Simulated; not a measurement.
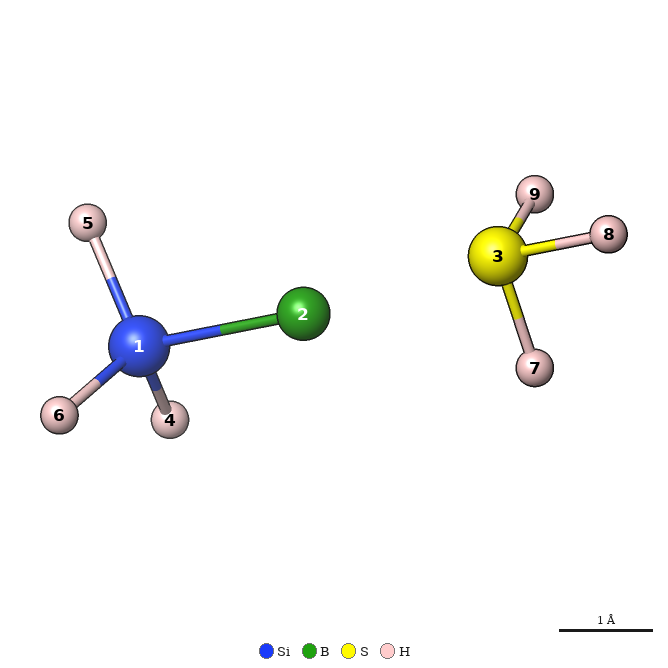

The atoms are numbered. The species has charge +1 and is a spin singlet. The geometry was computed by an optimisation with PBE0-D4/def2-TZVP. No frequency run is at hand to confirm it as a minimum.

Q: What is the geometry at S3?

A: S3 has 3 neighbours (H7 at 1.34, H8 at 1.39, H9 at 1.34 Å); the arrangement is trigonal pyramidal.

Q: Describe the coordination of atom 1.

A: Si1 has 4 neighbours (B2 at 2.06, H4 at 1.49, H5 at 1.49, H6 at 1.49 Å); the arrangement is tetrahedral.

Timing: the PBE0-D4/def2-TZVP run behind this (9 atoms in its input) needed 20 s of wall time on 2 threads of Arm Neoverse V1. The host was shared with other jobs. The program was a development build.
